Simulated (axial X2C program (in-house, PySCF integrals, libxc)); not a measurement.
Relativistic diatomic calculation, with input and output: ReF⁻

- system: ReF⁻, single determinant with M_S = 3/2 and |Λ| = 0 (not the lowest found).
- method: PBE0, spin-free X2C-1e, Re dyall-acv3z, F dyall-av3z (cores contracted) (axial X2C program (in-house, PySCF integrals, libxc))

### Input
```
{"zs": [75, 9], "q": -1, "bas": ["dyall-acv3z", "dyall-av3z"], "levels": ["PBE0", "HF", "LDA"], "cc": true, "r0": 1.95, "thr": -2.0, "nmax": 90, "npts": 10, "nst": 2, "ntry": 6}
```

The line is the task of a batch: nuclear charges, charge, bases, the levels to run, a first guess of the distance and further settings. This report covers PBE0 without spin-orbit coupling. The log is that of the reference distance 2.012 Å, started from orbitals converged before.

Hardware: 1 CPU thread, shared host.

Launched within a batch (the task file carries these settings):
```bash
python <driver script> task.json out
```

### Log
```
spin-free X2C-1e  PBE0
basis functions 248  fitting functions 1207  grid points 5080
iter        total energy     max residual
   1     -16793.478808222     5.60e-06
   2     -16793.478808223     8.08e-06
converged
one-electron -23411.82429438  Coulomb 6787.88268006  exact exchange -85.38224106  xc functional -261.68706883  nuclear repulsion 177.53211599
```

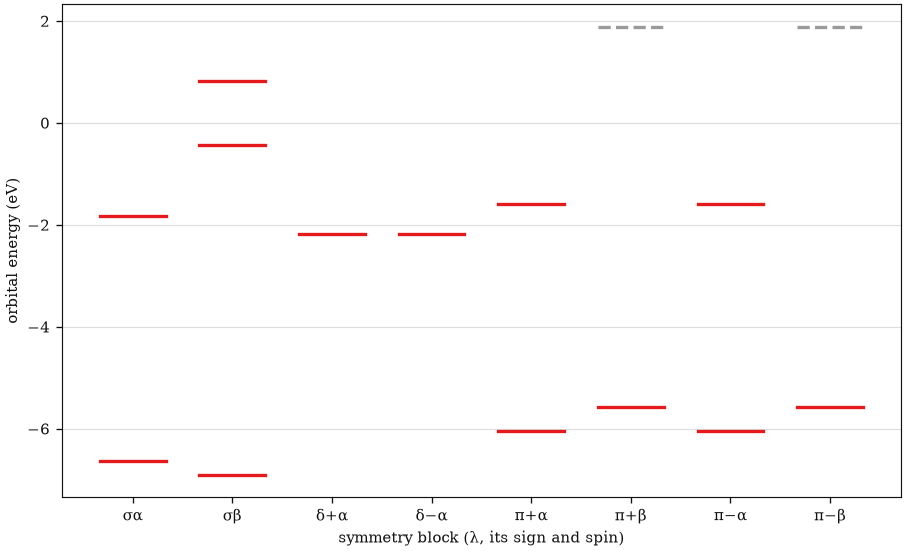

*Orbital energies near the frontier at 2.01 Å, filled (solid) and empty (dashed); a label such as π−α means λ = −1 and α spin.*

The highest filled orbital (σβ; 52 % Re d, 31 % Re p) lies at 0.83 eV, the lowest empty one (π−β; 100 % Re p) at 1.89 eV. A filled level above zero is held only by the finite basis .

### Outcome

| quantity | value |
| --- | --- |
| outcome | not converged in a step after the SCF shown |
| largest ⟨S²⟩ along the curve | 4.78 |
| wall time | 2.6 s |

### Diagnosis

The SCF whose log is shown converged, but a later step did not. The run therefore gave no full result. ⟨S²⟩ reaches 4.78 where a pure state of this multiplicity has 3.75, so the determinant is spin-contaminated.
